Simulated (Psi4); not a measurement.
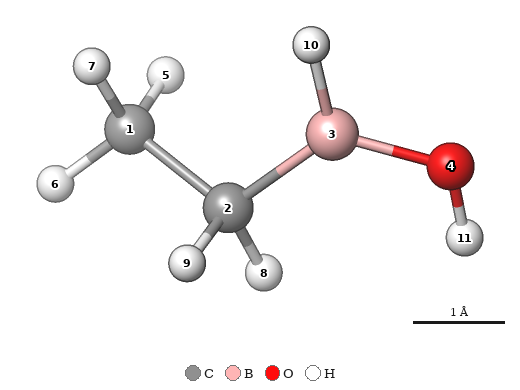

*The structure as given in the input (ball-and-stick view, seen at a tilt; atoms are numbered from 1 in the order of the input).*

Bond lengths as drawn: B–C 1.57 Å, B–H 1.20 Å, B–O 1.35 Å, C–C 1.53 Å, C–H 1.09 to 1.10 Å and H–O 0.96 Å.

**Run report: C2H7BO, single-point calculation**

System: C2H7BO.
Method: CAM-B3LYP/pcseg-2, RKS (Psi4 1.11).

The geometry comes from this level: PBE0-D4/def2-TZVP.

**The input (job.py)**
```python
import psi4

psi4.set_memory('1600 MB')
psi4.set_num_threads(1)
psi4.set_output_file('psi4.out', False)

geom = psi4.geometry("""
C     -1.05106567     2.48310013     0.36679584
C     -0.27986844    -0.23886138     0.94240642
B      1.59530679    -1.41672768    -1.02990074
O      1.46491569    -3.84483677    -1.82963283
H     -2.12329627     2.60517644    -1.39442891
H     -2.22628635     3.28283222     1.86383688
H      0.60905873     3.69252485     0.15571343
H     -1.96021291    -1.42617631     1.20999164
H      0.71866285    -0.27911255     2.76712596
H      3.30380818    -0.20465734    -1.90862339
H      0.07275446    -4.76116497    -1.10435595
units bohr
symmetry c1
""")

psi4.set_options({
    'basis': 'pcseg-2',
    'puream': True,
    'scf_type': 'df',
    'dft_radial_points': 99,
    'dft_spherical_points': 590,
})

E = psi4.energy('CAM-B3LYP', molecule=geom)
print('E =', round(E, 9))
```

Run on 1 thread of Intel Xeon @ 2.50GHz (Skylake/Cascade Lake), 16 GiB of memory available, shared host.

Launched with:
```bash
python job.py
```

**The program's output**
```
Psi4 1.11 release

   => Loading Basis Set <=

    Name: PCSEG-2
    Role: ORBITAL
    Keyword: BASIS

         ---------------------------------------------------------
                                   SCF
                              RKS Reference
                        1 Threads,   1525 MiB Core
         ---------------------------------------------------------

  ==> Geometry <==

    Molecular point group: c1
    Full point group: C1

    Geometry (in Bohr), charge = 0, multiplicity = 1:

       Center              X                  Y                   Z               Mass
    ------------   -----------------  -----------------  -----------------  -----------------
         C           -1.454192473865     3.296616961852     0.767960031144    12.000000000000
         C           -0.682995243865     0.574655451852     1.343570611144    12.000000000000
         B            1.192179986135    -0.603210848148    -0.628736548856    11.009305360000
         O            1.061788886135    -3.031319938148    -1.428468638856    15.994914619570
         H           -2.526423073865     3.418693271852    -0.993264718856     1.007825032230
         H           -2.629413153865     4.096349051852     2.265001071144     1.007825032230
         H            0.205931926135     4.506041681852     0.556877621144     1.007825032230
         H           -2.363339713865    -0.612659478148     1.611155831144     1.007825032230
         H            0.315536046135     0.534404281852     3.168290151144     1.007825032230
         H            2.900681376135     0.608859491852    -1.507459198856     1.007825032230
         H           -0.330372343865    -3.947648138148    -0.703191758856     1.007825032230

  Running in c1 symmetry.

  Rotational constants: A =      0.86853  B =      0.12424  C =      0.11828 [cm^-1]
  Rotational constants: A =  26037.80906  B =   3724.70922  C =   3545.96741 [MHz]
  Nuclear repulsion =  112.074871257525658

  Charge       = 0
  Multiplicity = 1
  Electrons    = 32
  Nalpha       = 16
  Nbeta        = 16

  ==> Algorithm <==

  SCF Algorithm Type is DF.
  DIIS enabled.
  MOM disabled.
  Fractional occupation disabled.
  Guess Type is SAD.
  Energy threshold   = 1.00e-06
  Density threshold  = 1.00e-06
  Integral threshold = 1.00e-12

  ==> Primary Basis <==

  Basis Set: PCSEG-2
    Blend: PCSEG-2
    Number of shells: 82
    Number of basis functions: 218
    Number of Cartesian functions: 245
    Spherical Harmonics?: true
    Max angular momentum: 3

  ==> DFT Potential <==

   => LibXC <=

    Version 7.1.2

   => Composite Functional: CAM-B3LYP <=

    CAM-B3LYP Hyb-GGA Exchange-Correlation Functional

    Deriv               =              1
    GGA                 =           TRUE
    Meta                =          FALSE

    Exchange Hybrid     =           TRUE
    MP2 Hybrid          =          FALSE

   => Exchange Functionals <=

    0.3500         Becke 88 [omega = 0.3300]
    0.4600   Short-range recipe for B88 functional - erf [omega = 0.3300]

   => Exact (HF) Exchange <=

    0.4600            HF,LR [omega = 0.3300]
    0.1900               HF

   => Correlation Functionals <=

    0.1900   Vosko, Wilk & Nusair (VWN5)
    0.8100   Lee, Yang & Parr

   => LibXC Density Thresholds  <==

    XC_HYB_GGA_XC_CAM_B3LYP:  1.00E-14

   => Molecular Quadrature <=

    Radial Scheme          =       TREUTLER
    Pruning Scheme         =           NONE
    Nuclear Scheme         =       TREUTLER

    Blocking Scheme        =         OCTREE
    BS radius alpha        =              1
    Pruning alpha          =              1
    Radial Points          =             99
    Spherical Points       =            590
    Total Points           =         608972
    Total Blocks           =           4317
    Max Points             =            256
    Max Functions          =            217
    Weights Tolerance      =       1.00E-15

   => Loading Basis Set <=

    Name: (PCSEG-2 AUX)
    Role: JKFIT
    Keyword: DF_BASIS_SCF

  ==> Integral Setup <==

  DFHelper Memory: AOs need 0.449 GiB; user supplied 0.449 GiB.
  SCF_SUBTYPE=INCORE selected. In-core MEM_DF algorithm will be used.
  Using in-core AOs.

  ==> MemDFJK: Density-Fitted J/K Matrices <==

    J tasked:                   Yes
    K tasked:                   Yes
    wK tasked:                  Yes
    Omega:                3.300E-01
    Memory [MiB]:               459
    Algorithm:                 Core
    Schwarz Cutoff:           1E-12
    Mask sparsity (%):       3.7834
    Fitting Condition:        1E-10

   => Auxiliary Basis Set <=

  Basis Set: (PCSEG-2 AUX)
    Blend: DEF2-UNIVERSAL-JKFIT
    Number of shells: 142
    Number of basis functions: 428
    Number of Cartesian functions: 500
    Spherical Harmonics?: true
    Max angular momentum: 4

  Cached 20.0% of DFT collocation blocks in 0.560 [GiB].

  Minimum eigenvalue in the overlap matrix is 5.8350247307E-04.
  Reciprocal condition number of the overlap matrix is 5.8921275536E-05.
    Using symmetric orthogonalization.

  ==> Pre-Iterations <==

  SCF Guess: Superposition of Atomic Densities via on-the-fly atomic UHF (no occupation information).

   -------------------------
    Irrep   Nso     Nmo
   -------------------------
     A        218     218
   -------------------------
    Total     218     218
   -------------------------

  ==> Iterations <==

                           Total Energy        Delta E     RMS |[F,P]|

   @DF-RKS iter SAD:  -179.66309139848576   -1.79663e+02   0.00000e+00
   @DF-RKS iter   1:  -180.13109126164139   -4.68000e-01   4.34285e-03 DIIS/ADIIS
   @DF-RKS iter   2:  -180.12129251590403    9.79875e-03   4.47562e-03 DIIS/ADIIS
   @DF-RKS iter   3:  -180.52956865497370   -4.08276e-01   5.24133e-04 DIIS/ADIIS
   @DF-RKS iter   4:  -180.53339509203056   -3.82644e-03   2.20160e-04 DIIS/ADIIS
   @DF-RKS iter   5:  -180.53434108247265   -9.45990e-04   2.67004e-05 DIIS
   @DF-RKS iter   6:  -180.53436060751875   -1.95250e-05   7.34520e-06 DIIS
   @DF-RKS iter   7:  -180.53436216297601   -1.55546e-06   1.47348e-06 DIIS
   @DF-RKS iter   8:  -180.53436224417538   -8.11994e-08   2.69587e-07 DIIS
  Energy and wave function converged.

  ==> Post-Iterations <==

   Electrons on quadrature grid:
      Ntotal   =   31.9999970034 ; deviation = -2.997e-06

    Orbital Energies [Eh]
    ---------------------

    Doubly Occupied:

       1A    -19.218583     2A    -10.236429     3A    -10.225429
       4A     -6.829651     5A     -1.113512     6A     -0.841167
       7A     -0.699944     8A     -0.639769     9A     -0.525149
      10A     -0.518890    11A     -0.485564    12A     -0.446372
      13A     -0.437728    14A     -0.423859    15A     -0.406373
      16A     -0.359028

    Virtual:

      17A      0.036733    18A      0.042048    19A      0.064296
      20A      0.088058    21A      0.090328    22A      0.115375
      23A      0.121923    24A      0.127866    25A      0.167934
      26A      0.171354    27A      0.183290    28A      0.192653
      29A      0.210527    30A      0.223763    31A      0.239045
      32A      0.263353    33A      0.304280    34A      0.325102
      35A      0.351711    36A      0.376446    37A      0.381013
      38A      0.386549    39A      0.397278    40A      0.414075
      41A      0.426868    42A      0.448428    43A      0.456075
      44A      0.478512    45A      0.479965    46A      0.518790
      47A      0.543588    48A      0.550837    49A      0.601849
      50A      0.674077    51A      0.713694    52A      0.762467
      53A      0.810649    54A      0.832693    55A      0.851257
      56A      0.862585    57A      0.898851    58A      0.916272
      59A      0.928586    60A      0.969799    61A      0.979655
      62A      0.991193    63A      1.018327    64A      1.067022
      65A      1.068441    66A      1.095785    67A      1.132902
      68A      1.135905    69A      1.141935    70A      1.168319
      71A      1.175818    72A      1.211646    73A      1.239936
      74A      1.250461    75A      1.274834    76A      1.301169
      77A      1.335812    78A      1.351877    79A      1.412722
      80A      1.440186    81A      1.452390    82A      1.490979
      83A      1.558139    84A      1.576521    85A      1.628953
      86A      1.673279    87A      1.721035    88A      1.774725
      89A      1.793666    90A      1.818414    91A      1.838157
      92A      1.845008    93A      1.882861    94A      1.920151
      95A      1.948759    96A      1.978074    97A      2.022677
      98A      2.035507    99A      2.084712   100A      2.104183
     101A      2.132549   102A      2.240913   103A      2.331604
     104A      2.414409   105A      2.452144   106A      2.458154
     107A      2.481825   108A      2.596447   109A      2.650643
     110A      2.755897   111A      2.867756   112A      2.983053
     113A      3.036363   114A      3.085314   115A      3.179221
     116A      3.217825   117A      3.237748   118A      3.240590
     119A      3.283314   120A      3.302516   121A      3.319908
     122A      3.364224   123A      3.372646   124A      3.418666
     125A      3.455691   126A      3.478682   127A      3.520023
     128A      3.529258   129A      3.570407   130A      3.613324
     131A      3.649961   132A      3.719985   133A      3.734894
     134A      3.748488   135A      3.769149   136A      3.822275
     137A      3.863160   138A      3.873711   139A      3.889194
     140A      3.923243   141A      3.944928   142A      3.957069
     143A      3.988547   144A      4.003262   145A      4.026829
     146A      4.072533   147A      4.104969   148A      4.141368
     149A      4.211148   150A      4.276611   151A      4.288598
     152A      4.328250   153A      4.361808   154A      4.368251
     155A      4.412651   156A      4.419107   157A      4.453853
     158A      4.497661   159A      4.514230   160A      4.530858
     161A      4.552223   162A      4.564640   163A      4.574464
     164A      4.614300   165A      4.634673   166A      4.652677
     167A      4.681425   168A      4.710591   169A      4.718419
     170A      4.736779   171A      4.761270   172A      4.798986
     173A      4.822775   174A      4.835610   175A      4.882213
     176A      4.912357   177A      4.931604   178A      4.950735
     179A      4.981731   180A      5.034647   181A      5.090350
     182A      5.106164   183A      5.143026   184A      5.151896
     185A      5.207191   186A      5.295528   187A      5.332900
     188A      5.373136   189A      5.401464   190A      5.476429
     191A      5.496856   192A      5.555813   193A      5.576407
     194A      5.637624   195A      5.711412   196A      5.725723
     197A      5.788853   198A      5.809524   199A      5.828137
     200A      5.883542   201A      5.913798   202A      5.957560
     203A      5.988975   204A      5.996036   205A      6.104084
     206A      6.136121   207A      6.145435   208A      6.187794
     209A      6.272408   210A      6.309390   211A      6.327464
     212A      6.422855   213A      6.521723   214A      6.548175
     215A      6.600653   216A      6.867550   217A      7.236911
     218A      7.537201

    Final Occupation by Irrep:
              A
    DOCC [    16 ]
    NA   [    16 ]
    NB   [    16 ]

  @DF-RKS Final Energy:  -180.53436224417538

   => Energetics <=

    Nuclear Repulsion Energy =            112.0748712575256576
    One-Electron Energy =                -465.5684629988479628
    Two-Electron Energy =                 191.8015250226637818
    DFT Exchange-Correlation Energy =     -18.8422955255168709
    Empirical Dispersion Energy =           0.0000000000000000
    VV10 Nonlocal Energy =                  0.0000000000000000
    Total Energy =                       -180.5343622441753837

Computation Completed

Properties will be evaluated at   0.000000,   0.000000,   0.000000 [a0]

Properties computed using the SCF density matrix

 Multipole Moments:

 ------------------------------------------------------------------------------------
     Multipole            Electronic (a.u.)      Nuclear  (a.u.)        Total (a.u.)
 ------------------------------------------------------------------------------------

 L = 1.  Multiply by 2.5417464519 to convert [e a0] to [Debye]
 Dipole X            :          2.2144946           -2.7953142           -0.5808197
 Dipole Y            :         -4.6490239            4.5650609           -0.0839630
 Dipole Z            :         -2.0472949            2.4951610            0.4478661
 Magnitude           :                                                    0.7382312

 ------------------------------------------------------------------------------------

	total time  =         67 seconds =       1.12 minutes
```

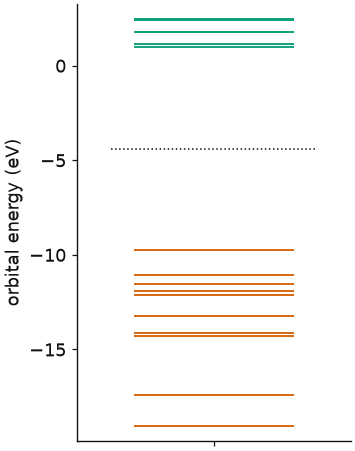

*Orbital energies near the frontier; the dotted line parts filled from empty levels, and levels within 0.02 eV of each other stand side by side.*

Highest filled −9.77 eV, lowest empty 1.00 eV, 10.77 eV apart.

**Results in brief**

- outcome: converged
- total energy: −180.534362 hartree
- basis functions: 218
- HOMO: −9.77 eV
- LUMO: 1.00 eV
- dipole moment: 1.88 D
- wall time: 69 s
- peak memory: 1.3 GiB
